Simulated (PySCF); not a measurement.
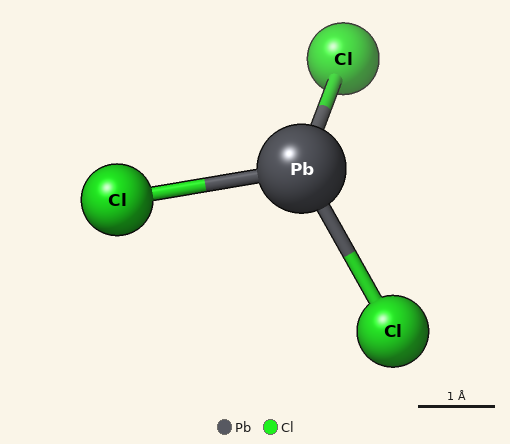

Depth is shown by fading: the farther an atom, the more it takes the colour of the background. Charge 0, doublet. The geometry was computed by an optimisation with PBE0/def2-SVP with core potentials. Masses are those of the most abundant isotopes; constants are for the rigid equilibrium geometry.

> Classify the rotor and give the rotational constants (GHz).

An oblate symmetric top (C3v): A = B = 1.51, C = 0.875 GHz.

The run behind this (4 atoms in its input) took 25 s of wall time on 4 threads (processor not recorded).
